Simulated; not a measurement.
# Cs2BH5: a trial structure relaxed

Where does this trial cell of Cs2BH5 go when cell and atoms are let free?

Computed with an electronic-structure code (DFT PBE, scalar-relativistic, plane waves, PAW, unless a step's input says otherwise).

1 further run of the same task is left out (it didn't finish).

## 1. Starting point

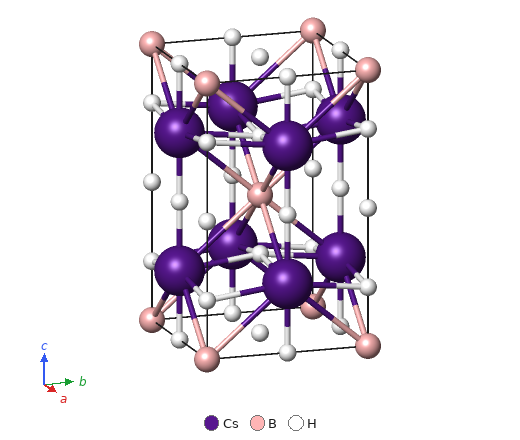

Start, viewed slightly off an axis; caesium purple, boron pink, hydrogen white. Atoms on the faces are drawn again on the opposite ones. The cell drawn here is the conventional one.

Structure file:

```cif
data_structure
_symmetry_space_group_name_H-M 'I4/mmm'
_symmetry_Int_Tables_number 139
_cell_length_a 5.7420
_cell_length_b 5.7420
_cell_length_c 9.6078
_cell_angle_alpha 90.000
_cell_angle_beta 90.000
_cell_angle_gamma 90.000
_cell_volume 316.78
loop_
_atom_site_label
_atom_site_type_symbol
_atom_site_symmetry_multiplicity
_atom_site_Wyckoff_symbol
_atom_site_fract_x
_atom_site_fract_y
_atom_site_fract_z
_atom_site_occupancy
Cs1 Cs 4 d 0.00000 0.50000 0.25000 1
B1 B 2 a 0.00000 0.00000 0.00000 1
H1 H 4 c 0.00000 0.50000 0.00000 1
H2 H 4 e 0.00000 0.00000 0.21325 1
H3 H 2 b 0.50000 0.50000 0.00000 1
```

The cell is invented: random cell by space group and Wyckoff sites (I4/mmm, No. 139). Its size is a rough estimate.

## 2. Probe: one point on a coarse mesh

Contents of input.yaml:

```yaml
crystal:
  lattice:
    - [-2.8710189, 2.8710189, 4.80387654]
    - [2.8710189, -2.8710189, 4.80387654]
    - [2.8710189, 2.8710189, -4.80387654]
  atoms:
    - { symbol: Cs, position: [0.75, 0.25, 0.5] }
    - { symbol: Cs, position: [0.25, 0.75, 0.5] }
    - { symbol: B, position: [0.0, 0.0, 0.0] }
    - { symbol: H, position: [0.5, 0.0, 0.5] }
    - { symbol: H, position: [0.0, 0.5, 0.5] }
    - { symbol: H, position: [0.21325362, 0.21325362, 0.0] }
    - { symbol: H, position: [0.78674638, 0.78674638, 0.0] }
    - { symbol: H, position: [0.5, 0.5, 0.0] }
basis:
  ecutwfc: 420
kpoints:
  mp_grid: { grid: [4, 4, 4] }
hamiltonian:
  xc: pbe
scf:
  occupations: { method: gaussian, width: 0.1 }
  lower_state_search: "off"
output:
  forces: true
  stress: true
  eigenvalues: true
```

Launch:

```bash
dft run input.yaml --threads 1 --pin off --max-ram 2048MiB --backend cpu --events-out ev --progress --plain --runs-dir out
```

Standard output (excerpt; [...] marks lines left out):

```text
[...]
SCF converged after 7 iterations
Free energy (F): -11567.049765 eV
[...]
E sigma→0 (E₀):  -11567.037873 eV
Entropy (-TS):   -0.023784 eV (-2.973 meV/atom)
Fermi energy:    2.610052 eV
[...]
--- Forces (eV/Å), atoms counted from 1 ---
  atom   1  Cs     0.00000000    -0.00000000     0.00000000
  atom   2  Cs    -0.00000000     0.00000000     0.00000000
  atom   3  B     -0.00000000     0.00000000     0.00000000
  atom   4  H      0.00000000     0.00000000    -0.00000000
  atom   5  H      0.00000000     0.00000000     0.00000000
  atom   6  H      0.00000000     0.00000000    -1.16221937
  atom   7  H      0.00000000    -0.00000000     1.16221937
  atom   8  H     -0.00000000     0.00000000    -0.00000000
[...]
--- Stress (GPa, compression-positive) ---
       -1.041189       0.000000       0.000000
        0.000000      -1.041189       0.000000
        0.000000      -0.000000       0.293068
  P = ⅓ Tr σ = -0.5964 GPa (-5.964 kbar)
--- Band table (eV; the first three rows and the last of 13) ---
  k-point 0: bands = ["-18.3623", "-18.1629", "-5.6187", "-5.5838", "-5.5838", "-5.1800", "-4.8169", "-4.8169", "-3.3844", "-0.6407", "0.4271", "1.2601", "2.9044", "2.9044", "3.2243", "3.5876", "5.5749", "6.6132", "7.9500", "7.9500"]
[...]
```

Run time: 2.8 s. Hardware: 1 thread of Arm Neoverse V1, shared host; peak memory 0.4 GiB.

Read-out: pressure -0.6 GPa, largest force 1.16 eV/Å, gap on this mesh none (metal). A cheap, loose relaxation comes first.

## 3. A loose first relaxation

Edit input.yaml of step 2 so:

```diff
@@ -27 +27,6 @@
   eigenvalues: true
+relax:
+  adjacent_minimum: "off"
+  f_tol: 0.04
+  max_steps: 70
+  cell: { stress_tol: 0.4 }
```

Launch:

```bash
dft run input.yaml --threads 1 --pin off --max-ram 2048MiB --backend cpu --events-out ev --progress --plain --runs-dir out
```

Standard output:

```text
Warning: RAYON_NUM_THREADS=1 ignored (pool sized by the plan → 1); use --threads N
Engine: dft, aarch64-unknown-linux-gnu
Pseudopotentials: kind: paw
Pseudopotential: Cs, paw, valence charge 9, recommended cutoff 420 eV (normal), Cs.paw
Pseudopotential: B, paw, valence charge 3, recommended cutoff 420 eV (normal), B.paw
Pseudopotential: H, paw, valence charge 1, recommended cutoff 420 eV (normal), H.paw
Functional definition: PBE
  parameter kappa = 0.804
  parameter beta = 0.06672455060314922
  exchange = pbe_x(kappa = kappa, mu = beta*pi^2/3)
  correlation = pbe_c(beta = beta)
Crystal: 8 atoms, lattice volume = 158.389 Å³
Basis set: ecut = 420 eV, 3105 PW (Γ), exchange–correlation on 90×90×90 points (8 copies of the dense FFT grid, shifted against one another)
Bands: 21, of which v1, the nominal top of the filled ones, is band 13 counted from 1 (12 counted from 0)
Symmetry: 16 space group operations
Space group: I4/mmm (ITA 139), of the structure as read, at distance tolerance 5.4e-5 Å
k-points: 13 of 64
Non-local potential: Cs, projectors of the file, l = 0: 3, l = 1: 2, l = 2: 2, l = 3: 2
Non-local potential: B, projectors of the file, l = 0: 2, l = 1: 2, l = 2: 1
Non-local potential: H, projectors of the file, l = 0: 2, l = 1: 1
PAW form: soft (Blöchl's): semilocal exchange-correlation on the pseudo side does not see the compensation charge
PAW one-centre angular grid: Cs, 194 points (default); XC on 64 Gauss nodes
PAW one-centre angular grid: B, 110 points (default); XC on 64 Gauss nodes
PAW one-centre angular grid: H, 110 points (default); XC on 64 Gauss nodes
Initial density: superposition of atomic densities (neutral atoms: chi_scale 0, normalization atom), corrected by the library's trained network
Initial wavefunctions: pseudopotential atomic-orbital guess
Functional: x = pbe(κ = 0.804, μ = 0.2195149727645171), c = pbe(β = 0.06672455060314922)
SCF iter   1: F=—  HF=-11567.072784 eV  |F-HF|=—  |Δ(HF+E_count)|=         —  Δρ=7.63e-3  dr2=1.72e-1  ethr=1.77e-3  ⟨swp⟩=8.6  Hψ=1568  notcnv=0  defer=2
preconditioner: auto → Kerker (q_TF=auto, 2.019 Å⁻¹)  [metal: Δε(μ)=0.120 eV  Ē_g=8.830 eV  σ=0.100 eV  W_gap=0.47  n_scr=14 (ndim 8)  ℏωp=13.8 eV  f_vac=0.000  D(μ)=4.28/eV (n_scr^D=26)]
SCF iter   2: F=—  HF=-11567.053450 eV  |F-HF|=—  |Δ(HF+E_count)|=   1.93e-2  Δρ=3.50e-3  dr2=3.57e-2  ethr=6.62e-4  ⟨swp⟩=1.0  Hψ=377  notcnv=0  defer=3
preconditioner: auto → none  [insulator: Δε(μ)=0.138 eV  Ē_g=8.825 eV  σ=0.100 eV  W_gap=0.58  n_scr=14 (ndim 8)  ℏωp=13.8 eV  f_vac=0.000  D(μ)=4.59/eV (n_scr^D=34)  ε∞_Penn≈3.5]
SCF iter   3: F=—  HF=-11567.049531 eV  |F-HF|=—  |Δ(HF+E_count)|=   3.92e-3  Δρ=6.32e-4  dr2=9.36e-4  ethr=1.37e-4  ⟨swp⟩=1.9  Hψ=291  notcnv=0  defer=3
SCF iter   4: F=—  HF=-11567.049734 eV  |F-HF|=—  |Δ(HF+E_count)|=   2.03e-4  Δρ=1.94e-4  dr2=2.00e-4  ethr=3.60e-6  ⟨swp⟩=2.1  Hψ=368  notcnv=0  defer=3
SCF iter   5: F=—  HF=-11567.049725 eV  |F-HF|=—  |Δ(HF+E_count)|=   9.05e-6  Δρ=4.15e-5  dr2=4.16e-6  ethr=7.68e-7  ⟨swp⟩=1.1  Hψ=244  notcnv=0  defer=3
SCF iter   6: F=—  HF=-11567.049765 eV  |F-HF|=—  |Δ(HF+E_count)|=   4.01e-5  Δρ=1.22e-5  dr2=4.83e-7  ethr=1.60e-8  ⟨swp⟩=2.0  Hψ=344  notcnv=0  defer=3
SCF iter   7: F=-11567.049765 eV  HF=-11567.049765 eV  |F-HF|=2.31e-8  |Δ(HF+E_count)|=   3.17e-8  Δρ=3.69e-6  dr2=3.59e-8  ethr=3.85e-10  ⟨swp⟩=9.5  Hψ=1291  notcnv=0
SCF 1 converged in 7 iterations: F = -11567.049765 eV  dr2 = 3.59e-8
relax step   1: F+E_penalty+E_count = -11567.04976540 eV  Δ(F+E_penalty+E_count) = +0.000e0 eV  max|allowed force component| = 1.162e0 eV/Å  Δτ_max = 0.0000 Å  P = -0.596 GPa  Ω = 158.389 Å³  (7 SCF iters, dr2 threshold 1.00e-7 eV, accepted)
Crystal: 8 atoms, lattice volume = 157.545 Å³
Basis set: ecut = 420 eV, 3113 PW (Γ), exchange–correlation on 90×90×90 points (8 copies of the dense FFT grid, shifted against one another)
Initial density: handed on by an earlier stage of this run
Initial wavefunctions: those handed on with the density
iter 1 solved again at ethr=1.34e-3 eV; its pass at ethr=3.10e-3 eV (dr2=3.47e-1 eV) is discarded
SCF iter   1: F=—  HF=-11567.677614 eV  |F-HF|=—  |Δ(HF+E_count)|=         —  Δρ=1.04e-2  dr2=3.16e-1  ethr=1.34e-3  ⟨swp⟩=1.2  Hψ=1658  notcnv=0
preconditioner: auto → Kerker (q_TF=auto, 2.021 Å⁻¹)  [metal: Δε(μ)=0.055 eV  Ē_g=8.970 eV  σ=0.100 eV  W_gap=0.30  n_scr=14 (ndim 8)  ℏωp=13.9 eV  f_vac=0.000  D(μ)=2.66/eV (n_scr^D=14)]
SCF iter   2: F=—  HF=-11567.636849 eV  |F-HF|=—  |Δ(HF+E_count)|=   4.08e-2  Δρ=4.81e-3  dr2=7.38e-2  ethr=1.21e-3  ⟨swp⟩=1.0  Hψ=273  notcnv=0
SCF iter   3: F=—  HF=-11567.624210 eV  |F-HF|=—  |Δ(HF+E_count)|=   1.26e-2  Δρ=6.94e-4  dr2=2.32e-3  ethr=2.84e-4  ⟨swp⟩=1.0  Hψ=273  notcnv=0
SCF iter   4: F=—  HF=-11567.624357 eV  |F-HF|=—  |Δ(HF+E_count)|=   1.47e-4  Δρ=3.19e-4  dr2=2.10e-4  ethr=8.92e-6  ⟨swp⟩=2.0  Hψ=455  notcnv=0
SCF iter   5: F=—  HF=-11567.624456 eV  |F-HF|=—  |Δ(HF+E_count)|=   9.89e-5  Δρ=1.12e-4  dr2=3.26e-5  ethr=8.07e-7  ⟨swp⟩=2.0  Hψ=350  notcnv=0
SCF iter   6: F=-11567.624472 eV  HF=-11567.624471 eV  |F-HF|=7.97e-7  |Δ(HF+E_count)|=   1.49e-5  Δρ=2.07e-5  dr2=6.45e-7  ethr=3.08e-9  ⟨swp⟩=5.8  Hψ=1516  notcnv=0
SCF 2 converged in 6 iterations: F = -11567.624472 eV  dr2 = 6.45e-7
relax step   2: F+E_penalty+E_count = -11567.62447152 eV  Δ(F+E_penalty+E_count) = -5.747e-1 eV  max|allowed force component| = 1.689e0 eV/Å  Δτ_max = 0.1950 Å  P = -1.234 GPa  Ω = 157.545 Å³  energy of the carried Pulay correction = +3.201e-4 eV  (6 SCF iters, dr2 threshold 8.00e-7 eV, accepted)
Crystal: 8 atoms, lattice volume = 155.365 Å³
Basis set: ecut = 420 eV, 3049 PW (Γ), exchange–correlation on 90×90×90 points (8 copies of the dense FFT grid, shifted against one another)
iter 1 solved again at ethr=2.28e-3 eV; its pass at ethr=3.10e-3 eV (dr2=5.93e-1 eV) is discarded
SCF iter   1: F=—  HF=-11568.604360 eV  |F-HF|=—  |Δ(HF+E_count)|=         —  Δρ=1.40e-2  dr2=5.79e-1  ethr=2.28e-3  ⟨swp⟩=1.0  Hψ=1567  notcnv=0
preconditioner: auto → Kerker (q_TF=auto, 2.025 Å⁻¹)  [metal: Δε(μ)=0.052 eV  Ē_g=9.211 eV  σ=0.100 eV  W_gap=0.27  n_scr=14 (ndim 8)  ℏωp=14.0 eV  f_vac=0.000  D(μ)=4.89/eV (n_scr^D=34)]
SCF iter   2: F=—  HF=-11568.516833 eV  |F-HF|=—  |Δ(HF+E_count)|=   8.75e-2  Δρ=6.57e-3  dr2=1.48e-1  ethr=2.23e-3  ⟨swp⟩=1.0  Hψ=273  notcnv=0
SCF iter   3: F=—  HF=-11568.486873 eV  |F-HF|=—  |Δ(HF+E_count)|=   3.00e-2  Δρ=1.05e-3  dr2=4.67e-3  ethr=5.71e-4  ⟨swp⟩=1.7  Hψ=297  notcnv=0
SCF iter   4: F=—  HF=-11568.486995 eV  |F-HF|=—  |Δ(HF+E_count)|=   1.22e-4  Δρ=4.40e-4  dr2=3.52e-4  ethr=1.80e-5  ⟨swp⟩=2.0  Hψ=532  notcnv=0  defer=1
SCF iter   5: F=—  HF=-11568.487134 eV  |F-HF|=—  |Δ(HF+E_count)|=   1.39e-4  Δρ=1.37e-4  dr2=3.98e-5  ethr=1.35e-6  ⟨swp⟩=2.7  Hψ=384  notcnv=0  defer=1
SCF iter   6: F=—  HF=-11568.487157 eV  |F-HF|=—  |Δ(HF+E_count)|=   2.25e-5  Δρ=2.58e-5  dr2=8.53e-7  ethr=1.53e-7  ⟨swp⟩=2.3  Hψ=390  notcnv=0  defer=1
SCF iter   7: F=-11568.487159 eV  HF=-11568.487159 eV  |F-HF|=4.35e-8  |Δ(HF+E_count)|=   1.63e-6  Δρ=4.88e-6  dr2=3.91e-8  ethr=3.08e-9  ⟨swp⟩=8.7  Hψ=1390  notcnv=0
SCF 3 converged in 7 iterations: F = -11568.487159 eV  dr2 = 3.91e-8
relax step   3: F+E_penalty+E_count = -11568.48715858 eV  Δ(F+E_penalty+E_count) = -8.627e-1 eV  max|allowed force component| = 2.628e0 eV/Å  Δτ_max = 0.1951 Å  P = -2.083 GPa  Ω = 155.365 Å³  energy of the carried Pulay correction = +1.155e-3 eV  (7 SCF iters, dr2 threshold 8.00e-7 eV, accepted)
[... 12 lines left out ...]
relax step   4: F+E_penalty+E_count = -11569.70499901 eV  Δ(F+E_penalty+E_count) = -1.218e0 eV  max|allowed force component| = 3.227e0 eV/Å  Δτ_max = 0.1950 Å  P = -2.018 GPa  Ω = 153.476 Å³  energy of the carried Pulay correction = +1.889e-3 eV  (7 SCF iters, dr2 threshold 8.00e-7 eV, accepted)
[... 12 lines left out ...]
relax step   5: F+E_penalty+E_count = -11570.76911859 eV  Δ(F+E_penalty+E_count) = -1.064e0 eV  max|allowed force component| = 1.666e0 eV/Å  Δτ_max = 0.1951 Å  P = +0.141 GPa  Ω = 151.689 Å³  energy of the carried Pulay correction = +2.591e-3 eV  (8 SCF iters, dr2 threshold 8.00e-7 eV, accepted)
[... 12 lines left out ...]
relax step   6: F+E_penalty+E_count = -11570.96492603 eV  Δ(F+E_penalty+E_count) = -1.958e-1 eV  max|allowed force component| = 2.124e0 eV/Å  Δτ_max = 0.1948 Å  P = +2.348 GPa  Ω = 155.218 Å³  energy of the carried Pulay correction = +1.212e-3 eV  (8 SCF iters, dr2 threshold 8.00e-7 eV, accepted)
[... 13 lines left out ...]
relax step   7: F+E_penalty+E_count = -11571.23583765 eV  Δ(F+E_penalty+E_count) = -2.709e-1 eV  max|allowed force component| = 3.700e-1 eV/Å  Δτ_max = 0.0327 Å  P = -0.495 GPa  Ω = 157.451 Å³  energy of the carried Pulay correction = +3.559e-4 eV  (8 SCF iters, dr2 threshold 8.00e-7 eV, accepted)
[... 12 lines left out ...]
relax step   8: F+E_penalty+E_count = -11571.26508098 eV  Δ(F+E_penalty+E_count) = -2.924e-2 eV  max|allowed force component| = 8.401e-3 eV/Å  Δτ_max = 0.0314 Å  P = -0.436 GPa  Ω = 154.601 Å³  energy of the carried Pulay correction = +1.451e-3 eV  (7 SCF iters, dr2 threshold 8.00e-7 eV, accepted)
[... 12 lines left out ...]
relax step   9: F+E_penalty+E_count = -11571.27536814 eV  Δ(F+E_penalty+E_count) = -1.029e-2 eV  max|allowed force component| = 3.766e-2 eV/Å  Δτ_max = 0.0002 Å  P = -0.176 GPa  Ω = 149.905 Å³  energy of the carried Pulay correction = +3.300e-3 eV  (6 SCF iters, dr2 threshold 5.58e-7 eV, accepted)
Initial wavefunctions: pseudopotential atomic-orbital guess (no wavefunctions were taken with the density)
iter 1 solved again at ethr=3.25e-6 eV; its pass at ethr=3.10e-3 eV (dr2=8.46e-4 eV) is discarded
SCF iter   1: F=—  HF=-11571.274170 eV  |F-HF|=—  |Δ(HF+E_count)|=         —  Δρ=2.80e-4  dr2=7.92e-6  ethr=3.25e-6  ⟨swp⟩=2.4  Hψ=2218  notcnv=0
eigensolver tolerance schedule: the retry pair's looser diagonalisation over-reported the residual by 105.74 of it (diagonalisation noise at 0.12 of the residual, at the tolerance the schedule requests for it); recorded, not acted on — ethr = c·dr2/N_el stays at c = 1.0e-1
preconditioner: auto → Kerker (q_TF=auto, 2.037 Å⁻¹)  [metal: Δε(μ)=0.063 eV  Ē_g=10.043 eV  σ=0.100 eV  W_gap=0.33  n_scr=14 (ndim 8)  ℏωp=14.2 eV  f_vac=0.000  D(μ)=3.78/eV (n_scr^D=22)]
SCF iter   2: F=—  HF=-11571.275066 eV  |F-HF|=—  |Δ(HF+E_count)|=   8.97e-4  Δρ=1.46e-4  dr2=2.30e-6  ethr=3.05e-8  ⟨swp⟩=2.1  Hψ=427  notcnv=0
SCF iter   3: F=—  HF=-11571.275402 eV  |F-HF|=—  |Δ(HF+E_count)|=   3.36e-4  Δρ=4.76e-6  dr2=6.28e-8  ethr=8.84e-9  ⟨swp⟩=2.0  Hψ=419  notcnv=0
SCF iter   4: F=—  HF=-11571.275402 eV  |F-HF|=—  |Δ(HF+E_count)|=   5.69e-8  Δρ=1.85e-6  dr2=1.98e-8  ethr=2.42e-10  ⟨swp⟩=2.3  Hψ=342  notcnv=0
SCF iter   5: F=—  HF=-11571.275402 eV  |F-HF|=—  |Δ(HF+E_count)|=   2.22e-9  Δρ=1.12e-6  dr2=7.22e-9  ethr=7.62e-11  ⟨swp⟩=2.0  Hψ=365  notcnv=0
SCF iter   6: F=-11571.275402 eV  HF=-11571.275402 eV  |F-HF|=4.07e-10  |Δ(HF+E_count)|=  5.77e-10  Δρ=4.31e-7  dr2=8.99e-10  ethr=1.97e-11  ⟨swp⟩=5.5  Hψ=1123  notcnv=0
SCF 10 converged in 6 iterations: F = -11571.275402 eV  dr2 = 8.99e-10
relax step  10: F+E_penalty+E_count = -11571.27540211 eV  Δ(F+E_penalty+E_count) = -3.397e-5 eV  max|allowed force component| = 2.906e-2 eV/Å  Δτ_max = 0.0000 Å  P = -0.167 GPa  Ω = 149.905 Å³  stress off target by 1.99e-1 GPa  SCF on the basis re-selected at this cell (its energy is not comparable with the rows above)  (6 SCF iters)
basis re-selected at this cell: Δ(F+E_penalty+E_count) = -3.397e-5 eV, ΔP = +0.008 GPa vs the last step (what re-selecting the basis moved, of the pressure what is left beyond the Pulay correction that the steps carried, after the strain that the cell walked since its last selection, with what the two solves' SCF thresholds leave and, on support functions, any second-order correction that the steps lacked; it is no measure of the basis error at this ecutwfc). This SCF's stress stands 1.99e-1 GPa from its target on what of the cell is left free (relax.cell.stress_tol is 4.00e-1 GPa) and its largest allowed force component is 2.91e-2 eV/Å (relax.f_tol is 4.00e-2 eV/Å): within both
SCF converged after 6 iterations
Free energy (F): -11571.275402 eV
Harris-Foulkes:  -11571.275402 eV  (|F-HF|=4.07e-10)
Internal energy: -11571.256477 eV  (E = F + TS)
E sigma→0 (E₀):  -11571.265940 eV
Entropy (-TS):   -0.018925 eV (-2.366 meV/atom)
Fermi energy:    4.053201 eV
--- Per-component energies (eV) ---
  E_band       = -139.998109
  E_kinetic    = 391.663350
  E_local      = -614.218870  (includes V_loc(G=0)·N_el)
  E_nonlocal   = 79.893951
  E_hartree    = 196.286036
  E_xc         = -421.138599
  E_vxc        = -343.094866  (∫ρ·V_xc dr)
  E_paw        = -10214.185839  (= ΣΔE_a)
  E_vpaw       = -46.808148  (= ΣTr[D̂ρ^β])
  E_aug_tail   = -0.005582  (compensation charges beyond the density's cutoff)
  E_ewald      = -989.550924
  E_smearing   = -0.018925  (= −TS)
  E_closure    = 0.000000  (closes the sum)
  Σ components = -11571.275402   (vs F -11571.275402, Δ=0.00e0)
--- Forces (eV/Å), atoms counted from 1 ---
  atom   1  Cs     0.00000000     0.00000000     0.00000000
  atom   2  Cs     0.00000000     0.00000000     0.00000000
  atom   3  B     -0.00000000     0.00000000     0.00000000
  atom   4  H      0.00000000     0.00000000     0.00000000
  atom   5  H      0.00000000     0.00000000     0.00000000
  atom   6  H     -0.00000000    -0.00000000     0.02905676
  atom   7  H      0.00000000     0.00000000    -0.02905676
  atom   8  H     -0.00000000     0.00000000    -0.00000000
  max |Σ_I F_I| component: 6.94e-18 eV/Å
--- Stress (GPa, compression-positive) ---
       -0.151785       0.000000       0.000000
        0.000000      -0.151785      -0.000000
        0.000000      -0.000000      -0.198835
  P = ⅓ Tr σ = -0.1675 GPa (-1.675 kbar)
--- Band table (eV; the first three rows and the last of 13) ---
  k-point 0: bands = ["-18.7471", "-18.3829", "-6.2059", "-6.2059", "-5.5131", "-5.1190", "-5.1026", "-4.9131", "-4.9131", "-2.7032", "1.4010", "3.7691", "3.7691", "3.8109", "3.8986", "5.5150", "6.1839", "6.3358", "8.7396", "8.7396", "10.6235"]
  k-point 1: bands = ["-18.6567", "-18.4713", "-6.4391", "-6.0885", "-5.5298", "-5.3077", "-5.2528", "-4.8250", "-4.6849", "-2.6435", "1.2063", "2.8671", "3.7697", "4.7094", "5.3193", "6.2480", "6.3994", "7.7911", "8.7858", "8.8401", "8.8938"]
  k-point 2: bands = ["-18.5623", "-18.5562", "-6.7936", "-6.6328", "-5.3783", "-5.0979", "-4.7342", "-4.7288", "-4.6168", "-2.6456", "1.3229", "2.5503", "2.9633", "5.7129", "6.2941", "6.5628", "7.4467", "7.4585", "7.6077", "8.4512", "9.0734"]
  k-point 12: bands = ["-18.7400", "-18.3884", "-6.2462", "-6.2241", "-6.2241", "-4.9040", "-4.9040", "-4.8860", "-4.2556", "-2.9702", "2.0735", "2.5282", "4.2644", "4.2644", "4.8515", "5.5445", "5.5527", "6.4421", "7.6634", "7.6634", "9.0053"]
--- Relaxed structure (9 steps of the walk, 9 accepted, 1 SCFs on fresh bases) ---
  F+E_penalty+E_count = -11571.27540211 eV   max|allowed force component| = 2.906e-2 eV/Å   (the final SCF, on the basis selected at the relaxed cell)
  cell:  # Å, volume = 149.9046 Å³
    - [-2.6666823462927574, 2.6666823462927574, 5.2700221449620805]
    - [2.6666823462927574, -2.6666823462927574, 5.2700221449620805]
    - [2.6666823462927574, 2.6666823462927574, -5.2700221449620805]
  atoms:
    - { symbol: Cs, position: [0.75, 0.24999999999999997, 0.49999999999999994] }
    - { symbol: Cs, position: [0.24999999999999997, 0.75, 0.49999999999999994] }
    - { symbol: B, position: [1.8069560221175178e-18, 1.8069560221175178e-18, 1.1151871381597085e-34] }
    - { symbol: H, position: [0.5, 1.8069560221175185e-18, 0.5] }
    - { symbol: H, position: [1.806956022117519e-18, 0.5, 0.5] }
    - { symbol: H, position: [0.11192770373417238, 0.11192770373417238, 6.320286977753905e-35] }
    - { symbol: H, position: [0.8880722962658274, 0.8880722962658274, 6.886546063153524e-35] }
    - { symbol: H, position: [0.5, 0.5, 3.7197689370674225e-35] }
```

It took 32 s on 1 thread of Arm Neoverse V1, shared host; peak memory 0.41 GiB.

Step by step:

```
step  energy from step 1 (eV/cell)  largest force component (eV/Å)  pressure (GPa)  volume (Å³)
   1                        0.0000                          1.1622           -0.60       158.39
   2                       -0.5747                          1.6893           -1.23       157.55
   3                       -1.4374                          2.6281           -2.08       155.37
   4                       -2.6552                          3.2265           -2.02       153.48
   5                       -3.7194                          1.6660            0.14       151.69
   6                       -3.9152                          2.1239            2.35       155.22
   7                       -4.1861                          0.3700           -0.50       157.45
   8                       -4.2153                          0.0084           -0.44       154.60
   9                       -4.2256                          0.0377           -0.18       149.90
  10                       -4.2256                          0.0291           -0.17       149.90
```

Step 1 is the start. Step 10 repeats the geometry before it on a plane-wave basis chosen anew for that cell, so its energy need not be comparable with the rows above.

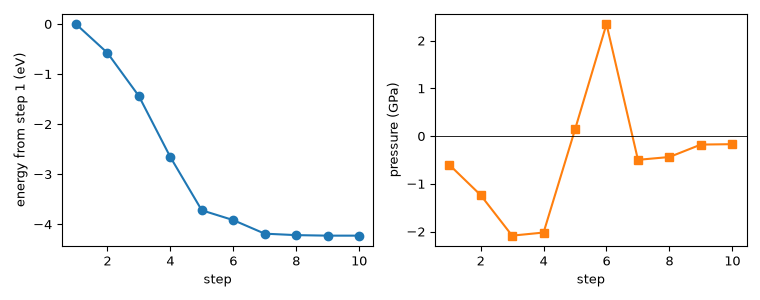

Energy and pressure along the relaxation.

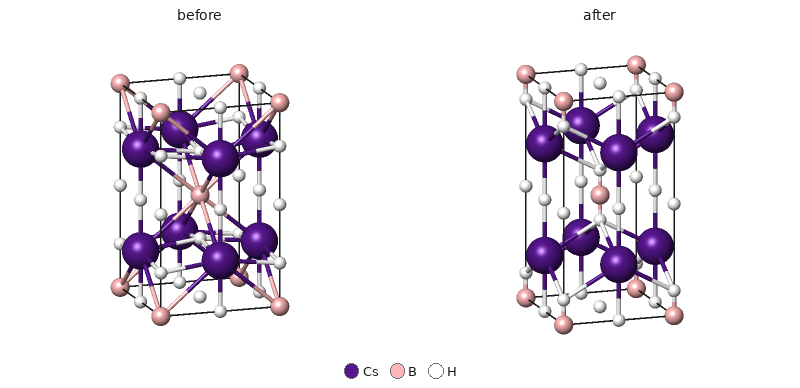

The structure before (left) and after (right) the relaxation, drawn at the same scale.

Lengths and angles in the start's conventional setting:

|  | before | after | change |
| --- | --- | --- | --- |
| a (Å) | 5.742 | 5.333 | -7.1 % |
| b (Å) | 5.742 | 5.333 | -7.1 % |
| c (Å) | 9.608 | 10.540 | +9.7 % |
| volume (Å³/atom) | 19.80 | 18.74 | -5.4 % |
| shortest distance (Å) | 2.049 | 1.180 | -42.4 % |
| space group (0.01 Å) | I4/mmm | I4/mmm | same |

The run keeps the 16 symmetry operations of the start, so it could not have lowered the symmetry.

(Part 1 of 2 ends here.)
